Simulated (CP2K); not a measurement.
# The C K edge of trifluoromethylethylene in the gas phase

The C K edge of one free molecule of trifluoromethylethylene (C₃H₃F₃), computed by linear-response time-dependent DFT in CP2K (PBE with 45 % exact exchange, aug-cc-pVDZ basis) at a relaxed geometry; the core level is corrected by the GW2X method. Each line is drawn as a Gaussian of 0.6 eV full width. Dashed lines mark the ionisation thresholds that lie within the plot.

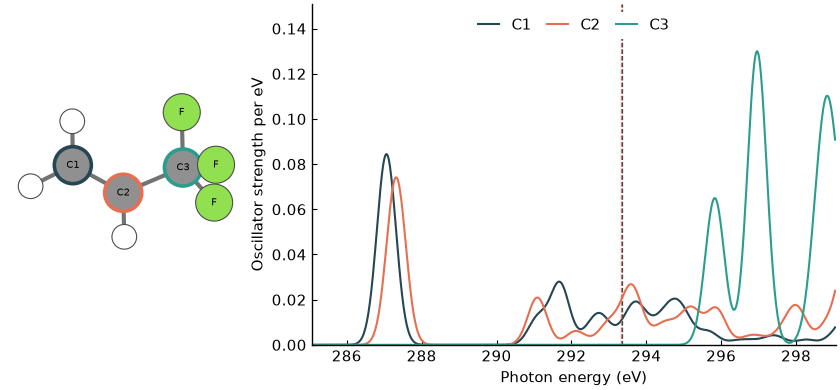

The first maxima lie at 287.1 eV for C1 (bonded to C and two H), 287.3 eV for C2 (bonded to two C and H) and 295.8 eV for C3 (bonded to C and three F). The level of C3 is the deepest: its ionisation energy, 300.2 eV, exceeds that of C2 by 6.9 eV. C 1s lines computed in this way lie anywhere from about right to 2.5 eV too high, depending on the molecule; vibrations are left out. Past the threshold the finite basis replaces the continuum by separate lines, which shouldn't be read one by one.

The run (CP2K, core-level spectrum, PBEh(45%), all-electron, C3H3F3, 9 atoms, basis aug-cc-pVDZ) took 29 s on 2 threads of Arm Neoverse V1, shared host.
